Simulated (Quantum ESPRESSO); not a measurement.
## Projected density-of-states run of PbHNO4 (part 1 of 2)

System: PbHNO4 (14 atoms in the cell).
Method: Kohn-Sham DFT of a periodic cell, PBE, SSSP 1.3 efficiency PBE, no spin polarisation (Quantum ESPRESSO 7.5).

The structure was built on a prototype by a generator; it need not be a known phase.

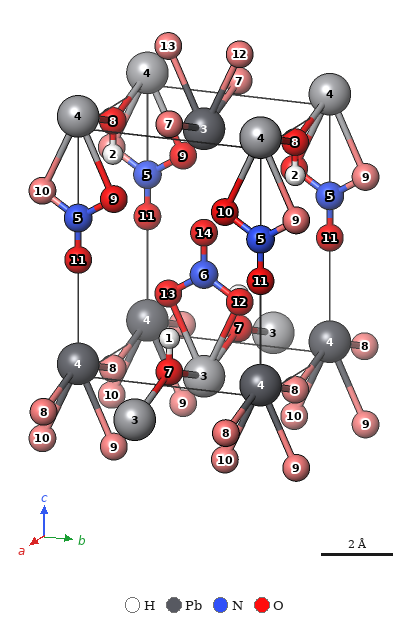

Figure 1. The structure (ball-and-stick view of the cell of the calculation, seen slightly off an axis; neighbours outside the cell are drawn fainter; atoms are numbered from 1 in the order of the input). An atom can appear more than once, as a periodic image.

Input file
```
&CONTROL
  calculation = 'scf'
  prefix = 'pwscf'
  outdir = './tmp'
  pseudo_dir = './pseudo'
  tprnfor = .true.
  tstress = .true.
  disk_io = 'low'
/
&SYSTEM
  ibrav = 0
  celldm(1) = 8
  nat = 14
  ntyp = 4
  ecutwfc = 60
  ecutrho = 480
  nbnd = 57
  occupations = 'smearing'
  smearing = 'fd'
  degauss = 0.00367493
/
&ELECTRONS
  conv_thr = 2.8d-09
  electron_maxstep = 120
  mixing_beta = 0.5
/
ATOMIC_SPECIES
H      1.0080 H.pbe-rrkjus_psl.1.0.0.UPF
Pb   207.2000 Pb.pbe-dn-kjpaw_psl.0.2.2.UPF
N     14.0070 N.pbe-n-radius_5.UPF
O     15.9990 O.pbe-n-kjpaw_psl.0.1.UPF
CELL_PARAMETERS alat
  1.1632516240629  -0.0000000000000  -0.0000000000000
 -0.0000000000000   1.3221468830944  -0.0000000000000
 -0.0000000000000  -0.0000000000000   1.7110218114929
ATOMIC_POSITIONS crystal
H      0.0000000000    0.5000000000    0.1931700000
H      0.5000000000    0.0000000000    0.8068300000
Pb     0.5000000000    0.5000000000    0.9525700000
Pb     0.0000000000    0.0000000000    0.0474300000
N      0.0000000000    0.0000000000    0.6365400000
N      0.5000000000    0.5000000000    0.3634600000
O      0.0000000000    0.5000000000    0.0586000000
O      0.5000000000    0.0000000000    0.9414000000
O      0.0000000000    0.1956900000    0.7299500000
O      0.0000000000    0.8043100000    0.7299500000
O      0.0000000000    0.0000000000    0.4675000000
O      0.5000000000    0.6956900000    0.2700500000
O      0.5000000000    0.3043100000    0.2700500000
O      0.5000000000    0.5000000000    0.5325000000
K_POINTS automatic
4 4 3 0 0 0
```

File pp_density.in
```
&INPUTPP
  prefix = 'pwscf'
  outdir = './tmp'
  filplot = 'density.dat'
  plot_num = 0
/
&PLOT
  nfile = 1
  filepp(1) = 'density.dat'
  iflag = 3
  output_format = 6
  fileout = 'density.cube'
/
```

File pp_potential.in
```
&INPUTPP
  prefix = 'pwscf'
  outdir = './tmp'
  filplot = 'potential.dat'
  plot_num = 11
/
&PLOT
  nfile = 1
  filepp(1) = 'potential.dat'
  iflag = 3
  output_format = 6
  fileout = 'potential.cube'
/
```

File nscf.in
```
&CONTROL
  calculation = 'nscf'
  prefix = 'pwscf'
  outdir = './tmp'
  pseudo_dir = './pseudo'
  disk_io = 'low'
/
&SYSTEM
  ibrav = 0
  celldm(1) = 8
  nat = 14
  ntyp = 4
  ecutwfc = 60
  ecutrho = 480
  nbnd = 57
  occupations = 'tetrahedra_opt'
/
&ELECTRONS
  conv_thr = 1d-08
  electron_maxstep = 120
  mixing_beta = 0.5
  startingwfc = 'random'
/
ATOMIC_SPECIES
H      1.0080 H.pbe-rrkjus_psl.1.0.0.UPF
Pb   207.2000 Pb.pbe-dn-kjpaw_psl.0.2.2.UPF
N     14.0070 N.pbe-n-radius_5.UPF
O     15.9990 O.pbe-n-kjpaw_psl.0.1.UPF
CELL_PARAMETERS alat
  1.1632516240629  -0.0000000000000  -0.0000000000000
 -0.0000000000000   1.3221468830944  -0.0000000000000
 -0.0000000000000  -0.0000000000000   1.7110218114929
ATOMIC_POSITIONS crystal
H      0.0000000000    0.5000000000    0.1931700000
H      0.5000000000    0.0000000000    0.8068300000
Pb     0.5000000000    0.5000000000    0.9525700000
Pb     0.0000000000    0.0000000000    0.0474300000
N      0.0000000000    0.0000000000    0.6365400000
N      0.5000000000    0.5000000000    0.3634600000
O      0.0000000000    0.5000000000    0.0586000000
O      0.5000000000    0.0000000000    0.9414000000
O      0.0000000000    0.1956900000    0.7299500000
O      0.0000000000    0.8043100000    0.7299500000
O      0.0000000000    0.0000000000    0.4675000000
O      0.5000000000    0.6956900000    0.2700500000
O      0.5000000000    0.3043100000    0.2700500000
O      0.5000000000    0.5000000000    0.5325000000
K_POINTS automatic
6 6 5 0 0 0
```

File projwfc.in
```
&PROJWFC
  prefix = 'pwscf'
  outdir = './tmp'
  filpdos = 'p'
  Emin = -10
  Emax = 15
  DeltaE = 0.05
/
```

Hardware: 4 threads of Arm Neoverse V2, 24 GiB of memory available, shared host.

Command:
```bash
OMP_NUM_THREADS=1 mpirun -n 4 pw.x -nk 2 -in pw.in > pw.out
OMP_NUM_THREADS=1 mpirun -n 1 pp.x -in pp_density.in > pp_density.out
OMP_NUM_THREADS=1 mpirun -n 1 pp.x -in pp_potential.in > pp_potential.out
OMP_NUM_THREADS=1 mpirun -n 4 pw.x -nk 2 -in nscf.in > nscf.out
OMP_NUM_THREADS=1 mpirun -n 1 projwfc.x -in projwfc.in > projwfc.out
```

The program's output
```
This program is part of the open-source Quantum ESPRESSO suite
     for quantum simulation of materials; please cite
         "P. Giannozzi et al., J. Phys.:Condens. Matter 21 395502 (2009);
         "P. Giannozzi et al., J. Phys.:Condens. Matter 29 465901 (2017);
         "P. Giannozzi et al., J. Chem. Phys. 152 154105 (2020);
          URL
     in publications or presentations arising from this work. More details at

     file Pb.pbe-dn-kjpaw_psl.0.2.2.UPF: wavefunction(s)  6S renormalized
     file O.pbe-n-kjpaw_psl.0.1.UPF: wavefunction(s)  2P renormalized
     Message from routine setup:
     using ibrav=0 with symmetry is DISCOURAGED, use correct ibrav instead

     K-points division:     npool     =       2
     Subspace diagonalization in iterative solution of the eigenvalue problem:
     a serial algorithm will be used

     --------------------
     sticks:   dense  smooth     PW     G-vecs:    dense   smooth      PW
     Min        1884     934    265               119660    42276    6311
     Max        1885     935    266               119663    42279    6314
     Sum        3769    1869    531               239323    84555   12625

     Using Slab Decomposition

     bravais-lattice index     =            0
     lattice parameter (alat)  =       8.0000  a.u.
     unit-cell volume          =    1347.3452 (a.u.)^3
     number of atoms/cell      =           14
     number of atomic types    =            4
     number of electrons       =        88.00
     number of Kohn-Sham states=           57
     kinetic-energy cutoff     =      60.0000  Ry
     charge density cutoff     =     480.0000  Ry
     scf convergence threshold =      2.8E-09
     mixing beta               =       0.5000
     number of iterations used =            8  plain     mixing
     Exchange-correlation= SLA  PW   PBX  PBC
                           (   1   4   3   4   0   0   0)

     celldm(1)=   8.000000  celldm(2)=   0.000000  celldm(3)=   0.000000
     celldm(4)=   0.000000  celldm(5)=   0.000000  celldm(6)=   0.000000

     crystal axes: (cart. coord. in units of alat)
               a(1) = (   1.163252  -0.000000  -0.000000 )
               a(2) = (  -0.000000   1.322147  -0.000000 )
               a(3) = (  -0.000000  -0.000000   1.711022 )

     reciprocal axes: (cart. coord. in units 2 pi/alat)
               b(1) = (  0.859659  0.000000  0.000000 )
               b(2) = (  0.000000  0.756346  0.000000 )
               b(3) = (  0.000000  0.000000  0.584446 )

     PseudoPot. # 1 for H  read from file:
     H.pbe-rrkjus_psl.1.0.0.UPF
     Pseudo is Ultrasoft, Zval =  1.0
     Generated using "atomic" code by A. Dal Corso  v.5.1
     Using radial grid of  929 points,  2 beta functions with:
                l(1) =   0
                l(2) =   0
     Q(r) pseudized with 0 coefficients

     PseudoPot. # 2 for Pb read from file:
     Pb.pbe-dn-kjpaw_psl.0.2.2.UPF
     Pseudo is Projector augmented-wave + core cor, Zval = 14.0
     Generated using "atomic" code by A. Dal Corso  v.5.0.99 svn rev. 10869
     Shape of augmentation charge: PSQ
     Using radial grid of 1281 points,  6 beta functions with:
                l(1) =   0
                l(2) =   0
                l(3) =   1
                l(4) =   1
                l(5) =   2
                l(6) =   2
     Q(r) pseudized with 0 coefficients

     PseudoPot. # 3 for N  read from file:
     N.pbe-n-radius_5.UPF
     Pseudo is Ultrasoft + core correction, Zval =  5.0
     Generated using "atomic" code by A. Dal Corso  v.5.1
     Using radial grid of 1085 points,  4 beta functions with:
                l(1) =   0
                l(2) =   0
                l(3) =   1
                l(4) =   1
     Q(r) pseudized with 0 coefficients

     PseudoPot. # 4 for O  read from file:
     O.pbe-n-kjpaw_psl.0.1.UPF
     Pseudo is Projector augmented-wave + core cor, Zval =  6.0
     Generated using "atomic" code by A. Dal Corso  v.5.0.99 svn rev. 10869
     Shape of augmentation charge: BESSEL
     Using radial grid of 1095 points,  4 beta functions with:
                l(1) =   0
                l(2) =   0
                l(3) =   1
                l(4) =   1
     Q(r) pseudized with 0 coefficients

     atomic species   valence    mass     pseudopotential
     H                 1.00     1.00800     H ( 1.00)
     Pb               14.00   207.20000     Pb( 1.00)
     N                 5.00    14.00700     N ( 1.00)
     O                 6.00    15.99900     O ( 1.00)

      8 Sym. Ops., with inversion, found ( 4 have fractional translation)

   Cartesian axes

     site n.     atom                  positions (alat units)
         1        H      tau(   1) = (   0.0000000   0.6610734   0.3305181  )
         2        H      tau(   2) = (   0.5816258   0.0000000   1.3805037  )
         3        Pb     tau(   3) = (   0.5816258   0.6610734   1.6298680  )
         4        Pb     tau(   4) = (   0.0000000   0.0000000   0.0811538  )
         5        N      tau(   5) = (   0.0000000   0.0000000   1.0891338  )
         6        N      tau(   6) = (   0.5816258   0.6610734   0.6218880  )
         7        O      tau(   7) = (   0.0000000   0.6610734   0.1002659  )
         8        O      tau(   8) = (   0.5816258   0.0000000   1.6107559  )
         9        O      tau(   9) = (   0.0000000   0.2587309   1.2489604  )
        10        O      tau(  10) = (   0.0000000   1.0634160   1.2489604  )
        11        O      tau(  11) = (   0.0000000   0.0000000   0.7999027  )
        12        O      tau(  12) = (   0.5816258   0.9198044   0.4620614  )
        13        O      tau(  13) = (   0.5816258   0.4023425   0.4620614  )
        14        O      tau(  14) = (   0.5816258   0.6610734   0.9111191  )

     number of k points=    18  Fermi-Dirac smearing, width (Ry)=  0.0037
                       cart. coord. in units 2pi/alat
        k(    1) = (   0.0000000   0.0000000   0.0000000), wk =   0.0416667
        k(    2) = (   0.0000000   0.0000000   0.1948154), wk =   0.0833333
        k(    3) = (   0.0000000   0.1890864   0.0000000), wk =   0.0833333
        k(    4) = (   0.0000000   0.1890864   0.1948154), wk =   0.1666667
        k(    5) = (   0.0000000  -0.3781728   0.0000000), wk =   0.0416667
        k(    6) = (   0.0000000  -0.3781728   0.1948154), wk =   0.0833333
        k(    7) = (   0.2149148   0.0000000   0.0000000), wk =   0.0833333
        k(    8) = (   0.2149148   0.0000000   0.1948154), wk =   0.1666667
        k(    9) = (   0.2149148   0.1890864   0.0000000), wk =   0.1666667
        k(   10) = (   0.2149148   0.1890864   0.1948154), wk =   0.3333333
        k(   11) = (   0.2149148  -0.3781728   0.0000000), wk =   0.0833333
        k(   12) = (   0.2149148  -0.3781728   0.1948154), wk =   0.1666667
        k(   13) = (  -0.4298296   0.0000000   0.0000000), wk =   0.0416667
        k(   14) = (  -0.4298296   0.0000000   0.1948154), wk =   0.0833333
        k(   15) = (  -0.4298296   0.1890864   0.0000000), wk =   0.0833333
        k(   16) = (  -0.4298296   0.1890864   0.1948154), wk =   0.1666667
        k(   17) = (  -0.4298296  -0.3781728   0.0000000), wk =   0.0416667
        k(   18) = (  -0.4298296  -0.3781728   0.1948154), wk =   0.0833333

     Dense  grid:   239323 G-vectors     FFT dimensions: (  72,  80,  96)

     Smooth grid:    84555 G-vectors     FFT dimensions: (  48,  54,  72)

     Initial potential from superposition of free atoms

     starting charge      87.9952, renormalised to      88.0000
     Starting wfcs are   60 randomized atomic wfcs
     Checking if some PAW data can be deallocated...

     Self-consistent Calculation

     iteration #  1     ecut=    60.00 Ry     beta= 0.50
     Davidson diagonalization with overlap
     ethr =  1.00E-02,  avg # of iterations =  5.8

     total energy              =   -2115.73912306 Ry
     estimated scf accuracy    <       2.63319388 Ry

     iteration #  2     ecut=    60.00 Ry     beta= 0.50
     Davidson diagonalization with overlap
     ethr =  2.99E-03,  avg # of iterations =  4.0

     total energy              =   -2116.47543546 Ry
     estimated scf accuracy    <       1.35790000 Ry

     iteration #  3     ecut=    60.00 Ry     beta= 0.50
     Davidson diagonalization with overlap
     ethr =  1.54E-03,  avg # of iterations =  2.0

     total energy              =   -2116.71376637 Ry
     estimated scf accuracy    <       0.07163402 Ry

     iteration #  4     ecut=    60.00 Ry     beta= 0.50
     Davidson diagonalization with overlap
     ethr =  8.14E-05,  avg # of iterations =  8.1

     total energy              =   -2116.74773160 Ry
     estimated scf accuracy    <       0.03134185 Ry

     iteration #  5     ecut=    60.00 Ry     beta= 0.50
     Davidson diagonalization with overlap
     ethr =  3.56E-05,  avg # of iterations =  3.2

     total energy              =   -2116.75166099 Ry
     estimated scf accuracy    <       0.00310974 Ry

     iteration #  6     ecut=    60.00 Ry     beta= 0.50
     Davidson diagonalization with overlap
     ethr =  3.53E-06,  avg # of iterations =  8.8

     total energy              =   -2116.75363041 Ry
     estimated scf accuracy    <       0.00128307 Ry

     iteration #  7     ecut=    60.00 Ry     beta= 0.50
     Davidson diagonalization with overlap
     ethr =  1.46E-06,  avg # of iterations =  4.0

     total energy              =   -2116.75387888 Ry
     estimated scf accuracy    <       0.00010954 Ry

     iteration #  8     ecut=    60.00 Ry     beta= 0.50
     Davidson diagonalization with overlap
     ethr =  1.24E-07,  avg # of iterations =  6.0

     total energy              =   -2116.75395229 Ry
     estimated scf accuracy    <       0.00001224 Ry

     iteration #  9     ecut=    60.00 Ry     beta= 0.50
     Davidson diagonalization with overlap
     ethr =  1.39E-08,  avg # of iterations =  5.8

     total energy              =   -2116.75395724 Ry
     estimated scf accuracy    <       0.00000068 Ry

     iteration # 10     ecut=    60.00 Ry     beta= 0.50
     Davidson diagonalization with overlap
     ethr =  7.68E-10,  avg # of iterations =  5.6

     total energy              =   -2116.75395772 Ry
     estimated scf accuracy    <       0.00000022 Ry

     iteration # 11     ecut=    60.00 Ry     beta= 0.50
     Davidson diagonalization with overlap
     ethr =  2.51E-10,  avg # of iterations =  3.7

     total energy              =   -2116.75395778 Ry
     estimated scf accuracy    <       0.00000001 Ry

     iteration # 12     ecut=    60.00 Ry     beta= 0.50
     Davidson diagonalization with overlap
     ethr =  1.31E-11,  avg # of iterations =  6.1

     total energy              =   -2116.75395779 Ry
     estimated scf accuracy    <          4.7E-09 Ry

     iteration # 13     ecut=    60.00 Ry     beta= 0.50
     Davidson diagonalization with overlap
     ethr =  5.30E-12,  avg # of iterations =  2.3

     End of self-consistent calculation

          k = 0.0000 0.0000 0.0000 ( 10573 PWs)   bands (ev):

   -22.4273 -22.3961 -17.2952 -17.2763 -16.5264 -16.5128 -14.8627 -14.8465
   -12.3418 -12.2585 -12.2471 -12.2407 -12.2355 -12.2288 -12.2224 -12.1806
   -12.1698 -12.0276  -6.6843  -6.2310  -4.5950  -4.3778  -4.2483  -4.1857
    -4.0579  -3.7028  -3.3775  -2.4278  -1.4053  -1.0596   0.0478   0.2540
     0.8268   0.9082   1.0258   1.2185   1.3845   1.4609   1.4661   1.5263
     1.7244   1.8353   2.7947   3.1043   6.2656   6.9505   8.2492   8.3315
     8.5473   9.2062   9.5439  10.0797  10.1243  10.3183  11.6235  12.4404
    13.7380

          k = 0.0000 0.0000 0.1948 ( 10576 PWs)   bands (ev):

   -22.4260 -22.3963 -17.3061 -17.2753 -16.5280 -16.5114 -14.8618 -14.8468
   -12.3418 -12.2579 -12.2472 -12.2399 -12.2298 -12.2289 -12.2094 -12.1806
   -12.1629 -12.0277  -6.5632  -6.3109  -4.5720  -4.3962  -4.2744  -4.2023
    -4.0538  -3.7039  -3.3534  -2.7399  -1.4600  -1.1468  -0.0226   0.2944
     0.9339   1.1794   1.1818   1.3597   1.4224   1.4684   1.5185   1.5564
     1.7121   1.7992   2.8561   3.0376   6.3037   6.8971   7.5661   8.3084
     8.4565   9.1135  10.0206  10.0499  10.2349  10.3225  11.6683  12.1711
    13.9615

          k = 0.0000 0.1891 0.0000 ( 10590 PWs)   bands (ev):

   -22.4220 -22.4000 -17.2911 -17.2775 -16.5311 -16.5219 -14.8374 -14.8265
   -12.3238 -12.2703 -12.2547 -12.2417 -12.2413 -12.2398 -12.2223 -12.1950
   -12.1614 -12.0733  -6.5922  -6.2511  -4.5596  -4.4601  -4.4059  -4.2121
    -3.9652  -3.7172  -3.2888  -2.6867  -1.4133  -1.1626   0.1748   0.6795
     0.6957   0.8005   1.1861   1.2454   1.4004   1.4038   1.5380   1.7143
     1.8768   2.0420   2.7492   3.0173   6.4202   6.9170   7.6926   8.4006
     8.5332   8.5845   9.1691   9.6789  10.1377  10.3224  11.9086  12.5688
    13.7566

          k = 0.0000 0.1891 0.1948 ( 10587 PWs)   bands (ev):
```

Timing: the Quantum ESPRESSO run behind this (14 atoms in its input) took 12 min (wall time) on 4 MPI ranks of Arm Neoverse V2. The machine was shared with other jobs.
